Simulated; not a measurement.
## Single-point calculation, with input and output: GaCuSe2

System: GaCuSe2 (R3m, 4 atoms in the cell).
Method: DFT, HSE06, plane waves, PAW (unnamed code).

The structure was built on a prototype by a generator; it need not be a known phase. The run did not end well. The geometry comes from this level: r2SCAN.

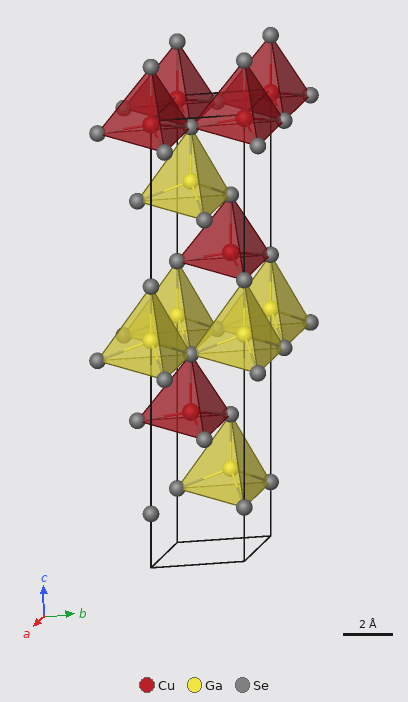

Fig. 1: The structure (polyhedral view of the cell 3 times as large as that of the calculation, set on its symmetry axes, seen slightly off an axis; polyhedra are completed across the faces of the cell).

Outcome:

```tsv
quantity	value
outcome	stopped at the time limit
space group (tolerance 0.01 Å)	R3m (160)
hardware	2 threads of Arm Neoverse N1, 60 GiB of memory available, shared host
wall time	16 min (CPU time 30 min)
peak memory	1.9 GiB
```

The run was cut off by its time limit, so the output is incomplete. The program warns: the exchange loop's threshold is looser than advised for the stress; the SCF threshold is looser than advised for the printed stress.

Input:
```yaml
crystal:
  lattice:
    - [1.9929228727, 1.150614557, 6.4137639117]
    - [-1.9929228727, 1.150614557, 6.4137639117]
    - [0.0, -2.3012291141, 6.4137639117]
  atoms:
    - { symbol: Cu, position: [1.0083447669, 0.0083447669, 0.0083447669] }
    - { symbol: Ga, position: [0.4918657357, 0.4918657357, 0.4918657357] }
    - { symbol: Se, position: [0.3705664616, 0.3705664616, 0.3705664616] }
    - { symbol: Se, position: [0.8792230359, 0.8792230359, 0.8792230359] }
kpoints:
  mp_grid: { grid: [6, 6, 6] }
  band_path:
    path:
      - [0.0, 0.0, 0.0]
      - [-0.5, -0.5, -0.5]
      - [-0.5, -0.1881223589, -0.8118776411]
      - [-0.1881223589, 0.1881223589, -0.5]
      - [0.0, 0.0, -0.5]
      - [0.0, 0.3440611794, -0.3440611794]
      - [-0.3440611794, 0.0, -0.6559388206]
      - [-0.5, 0.0, -0.5]
      - [0.0, 0.0688122359, -0.0688122359]
    npoints: 1
hamiltonian:
  xc: hse06
scf:
  occupations: { method: fermi_dirac, width: 0.02 }
  n_extra_bands: 5
output:
  forces: true
  stress: true
  eigenvalues: true
```

Launch command:
```bash
dft run input.yaml --threads 2 --pin off --max-ram 2211MiB --backend cpu --events-out ev --progress --plain --runs-dir out
```

Output:
```
Warning: output.stress: scf.convergence.dr2_threshold = 1e-7 eV (the SCF's general default) is looser than the 4e-10 eV advised for a printed stress (1e-10 eV for each atom of the cell: 4). What an SCF threshold leaves in a stress goes as its square root, and in the free energy as the threshold itself, and one threshold admits the most on a small cell: of the crystals measured, under no hybrid functional and no lock of the moments, on runs that ended without the residual-converged pass, on stresses that held no estimate of that error, the worst erred by over 100 MPa in a component at 1e-7 eV an atom and by under 5 at 1e-10. Set scf.convergence.dr2_threshold to 4e-10 eV or tighter. The threshold is an SCF's pass mark: one that does not reach it within its budget of iterations ends unconverged, or closes short of it on a stop that the run arms, and scf.convergence.dr2_threshold's page says what that costs each kind of run
Warning: output.stress: scf.exx.energy_threshold = 1e-6 eV is looser than the 4e-8 eV advised for a stress under a hybrid functional (1e-8 eV for each atom of the cell: 4). Every SCF of the exchange loop can meet its threshold on dr2 while the loop round them stops early: no threshold on dr2 bounds what that leaves in the stress. Set scf.exx.energy_threshold to 4e-8 eV or tighter. The threshold is the loop's pass mark: a loop that does not reach it within its budget of cycles ends unconverged, and scf.exx.energy_threshold's page has the law
basis.fft_grid_basis auto: the FFT boxes are laid along the combinations [[1, 0, -1], [0, 1, -1], [0, 0, 1]] of the cell's own vectors, 3.986, 3.986 and 6.814 Å long. The dense box has 27×27×48 points. Along the cell's own vectors, as sized, it would have 48×48×48, 3.16 times as many. Of the 6 symmetry operations that the crystal satisfies within crystal.symmetry.tolerance (time reversal apart; of a slab, those that keep its plane) the dense box along the cell's own vectors carries 6, and the one as laid loses 4 of those. basis.fft_grid_basis: typed keeps the cell's own vectors: state it where this run's energies or levels are differenced outside the engine with another run's, or held beside a run that keeps those vectors.
scf.n_extra_bands = 5 over 32 filled bands (N_el = 64.0): the run solves 37 bands
Engine: dft, aarch64-unknown-linux-gnu
Pseudopotentials: kind: paw
Pseudopotential: Cu, paw, valence charge 19, recommended cutoff 420 eV (normal), Cu.paw
Pseudopotential: Ga, paw, valence charge 13, recommended cutoff 420 eV (normal), Ga.paw
Pseudopotential: Se, paw, valence charge 16, recommended cutoff 420 eV (normal), Se.paw
Functional definition: HSE06
  parameter a = 0.25
  parameter omega = 0.11/bohr
  exchange = pbe_x - a*pbe_x_sr(omega) + a*exact_x_sr(omega)
  correlation = pbe_c
Crystal: 4 atoms, lattice volume = 88.244 Å³
Basis set: ecut = 420 eV, 1749 PW (Γ), FFT grids on a1−a3, a2−a3, a3, exchange–correlation on 54×54×96 points (8 copies of the dense FFT grid, shifted against one another)
Bands: 37, of which v1, the nominal top of the filled ones, is band 32 counted from 1 (31 counted from 0)
Symmetry: 6 space group operations
Space group: R3m (ITA 160), of the structure as read, at distance tolerance 4.5e-5 Å
k-points: 32 of 216 (time reversal used)
Non-local potential: Cu, projectors of the file, l = 0: 3, l = 1: 2, l = 2: 3, l = 3: 1
Non-local potential: Ga, projectors of the file, l = 0: 2, l = 1: 2, l = 2: 3, l = 3: 1
Non-local potential: Se, projectors of the file, l = 0: 2, l = 1: 2, l = 2: 3, l = 3: 1
PAW form: soft (Blöchl's): semilocal exchange-correlation on the pseudo side does not see the compensation charge
PAW frozen core: Cu, regenerated for the run's functional, and the local potential with it (the file was generated under x = pbe(κ = 0.804, μ = 0.2195149727645171), c = pbe(β = 0.06672455060314922))
PAW frozen core: Ga, regenerated for the run's functional, and the local potential with it (the file was generated under x = pbe(κ = 0.804, μ = 0.2195149727645171), c = pbe(β = 0.06672455060314922))
PAW frozen core: Se, regenerated for the run's functional, and the local potential with it (the file was generated under x = pbe(κ = 0.804, μ = 0.2195149727645171), c = pbe(β = 0.06672455060314922))
PAW one-centre angular grid: Cu, 590 points (default); XC on 64 Gauss nodes
PAW one-centre angular grid: Ga, 590 points (default); XC on 64 Gauss nodes
PAW one-centre angular grid: Se, 590 points (default); XC on 64 Gauss nodes
Initial density: superposition of atomic densities (neutral atoms: chi_scale 0, normalization atom), corrected by the library's trained network
Initial wavefunctions: pseudopotential atomic-orbital guess
Functional: x = pbe(κ = 0.804, μ = 0.2195149727645171), c = pbe(β = 0.06672455060314922), warm-up for x = pbe(κ = 0.804, μ = 0.2195149727645171) + 0.25 (exact − pbe) at short range (hse, ω = 0.20786987370883472 Å⁻¹), c = pbe(β = 0.06672455060314922); HSE06 as pw.x's `hse` composes it (authors' and Libxc's form: `xc: wpbeh`)
SCF iter   1: F=—  HF=-21348.001325 eV  |F-HF|=—  |Δ(HF+E_count)|=         —  Δρ=4.36e-3  dr2=3.29e-2  ethr=1.77e-3  ⟨swp⟩=6.6  Hψ=4702  notcnv=0
preconditioner: auto → none  [insulator: Δε(μ)=0.075 eV  Ē_g=11.459 eV  σ=0.020 eV  W_gap=0.67  n_scr=28 (ndim 8)  ℏωp=23.7 eV  f_vac=0.123  D(μ)=0.63/eV (n_scr^D=2)]
SCF iter   2: F=—  HF=-21348.021606 eV  |F-HF|=—  |Δ(HF+E_count)|=   2.03e-2  Δρ=1.44e-2  dr2=1.94e-1  ethr=5.14e-5  ⟨swp⟩=5.3  Hψ=3329  notcnv=0  defer=3
preconditioner: auto → Kerker (q_TF=auto, 2.586 Å⁻¹)  [metal: Δε(μ)=0.067 eV  Ē_g=11.378 eV  σ=0.020 eV  W_gap=0.48  n_scr=28 (ndim 8)  ℏωp=23.7 eV  f_vac=0.124  D(μ)=0.97/eV (n_scr^D=2)]
SCF iter   3: F=—  HF=-21347.996649 eV  |F-HF|=—  |Δ(HF+E_count)|=   2.50e-2  Δρ=2.48e-3  dr2=5.82e-3  ethr=5.14e-5  ⟨swp⟩=5.0  Hψ=3326  notcnv=0  defer=3
iter 4 solved again at ethr=2.78e-7 eV; its pass at ethr=9.09e-6 eV (dr2=1.78e-4 eV) is discarded
SCF iter   4: F=—  HF=-21347.995858 eV  |F-HF|=—  |Δ(HF+E_count)|=   7.91e-4  Δρ=4.59e-4  dr2=1.76e-4  ethr=2.78e-7  ⟨swp⟩=3.2  Hψ=5072  notcnv=0
SCF iter   5: F=—  HF=-21347.995885 eV  |F-HF|=—  |Δ(HF+E_count)|=   2.72e-5  Δρ=1.36e-4  dr2=2.61e-5  ethr=2.76e-7  ⟨swp⟩=3.0  Hψ=2557  notcnv=0
SCF iter   6: F=—  HF=-21347.995895 eV  |F-HF|=—  |Δ(HF+E_count)|=   1.00e-5  Δρ=9.28e-5  dr2=8.11e-6  ethr=4.08e-8  ⟨swp⟩=3.0  Hψ=2642  notcnv=0
SCF iter   7: F=—  HF=-21347.995897 eV  |F-HF|=—  |Δ(HF+E_count)|=   2.46e-6  Δρ=4.27e-5  dr2=2.13e-6  ethr=1.27e-8  ⟨swp⟩=4.0  Hψ=2998  notcnv=0
SCF iter   8: F=—  HF=-21347.995897 eV  |F-HF|=—  |Δ(HF+E_count)|=   3.67e-7  Δρ=2.94e-5  dr2=1.01e-6  ethr=3.33e-9  ⟨swp⟩=4.0  Hψ=2766  notcnv=0
SCF iter   9: F=—  HF=-21347.995897 eV  |F-HF|=—  |Δ(HF+E_count)|=   1.69e-7  Δρ=1.10e-5  dr2=1.87e-7  ethr=1.58e-9  ⟨swp⟩=3.7  Hψ=2655  notcnv=0
SCF iter  10: F=—  HF=-21347.995897 eV  |F-HF|=—  |Δ(HF+E_count)|=   1.42e-8  Δρ=9.19e-6  dr2=9.24e-8  ethr=2.91e-10  ⟨swp⟩=4.0  Hψ=3056  notcnv=0
SCF iter  11: F=—  HF=-21347.995897 eV  |F-HF|=—  |Δ(HF+E_count)|=   1.02e-8  Δρ=2.62e-6  dr2=1.51e-8  ethr=1.44e-10  ⟨swp⟩=3.0  Hψ=2438  notcnv=0
SCF iter  12: F=—  HF=-21347.995897 eV  |F-HF|=—  |Δ(HF+E_count)|=   3.64e-9  Δρ=1.66e-6  dr2=4.95e-9  ethr=2.36e-11  ⟨swp⟩=3.0  Hψ=2644  notcnv=0
SCF iter  13: F=—  HF=-21347.995897 eV  |F-HF|=—  |Δ(HF+E_count)|=  3.64e-10  Δρ=1.14e-6  dr2=1.47e-9  ethr=7.73e-12  ⟨swp⟩=3.0  Hψ=2685  notcnv=0
SCF iter  14: F=-21347.995897 eV  HF=-21347.995897 eV  |F-HF|=3.78e-10  |Δ(HF+E_count)|=  2.18e-11  Δρ=9.57e-7  dr2=6.57e-10  ethr=2.30e-12  ⟨swp⟩=3.0  Hψ=2805  notcnv=0
SCF 1 converged in 14 iterations: F = -21347.995897 eV  dr2 = 6.57e-10
```

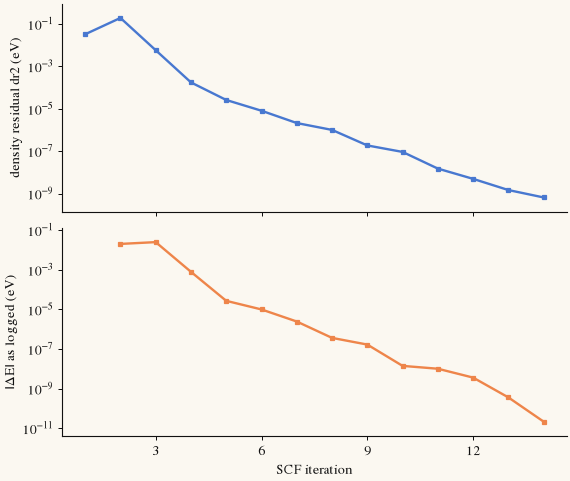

Fig. 2: Convergence of the self-consistent field: density residual dr2 and size of the energy change against the SCF iteration. The run ended after 14 iterations.

```
  greatest PAW one-centre occupation: 1.000 electrons in one spin orbital (limit 2), on the Cu atom at site 0 (counted from 0), in its partial waves of l = 0
```
